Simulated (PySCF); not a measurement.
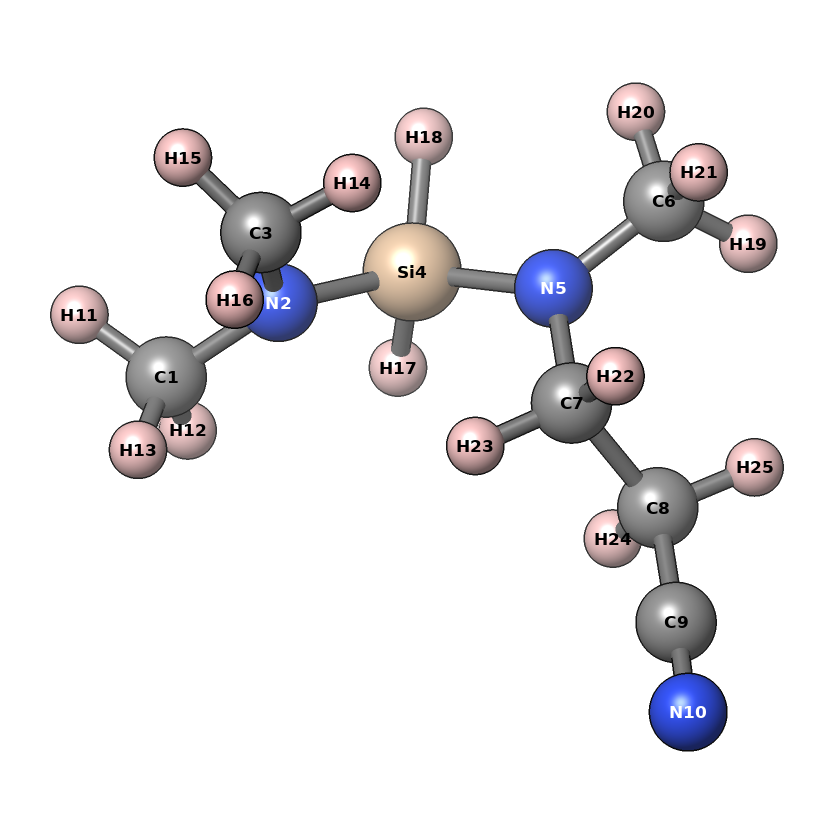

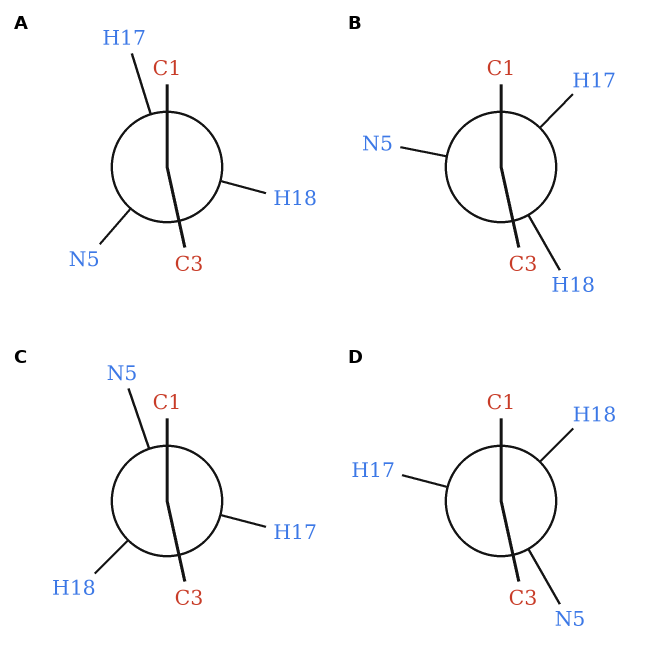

Distant atoms are faded towards the background colour. Bonds that would overlap in a projection are set slightly apart. Computed geometry: PBE0-D3(BJ)/def2-SVP optimisation. No frequency run is at hand to confirm it as a minimum.

Q: Which Newman projection shows the view along N2–Si4, with N2 in front?

A: A. The torsion angle C1–N2–Si4–N5 is −139°, anticlinal.

The PBE0-D3(BJ)/def2-SVP geometry optimisation behind this (25 atoms in its input) took 5.7 min of wall time on one thread of Arm Neoverse V1, with a peak memory of 1.4 GiB. The host was shared with other jobs.
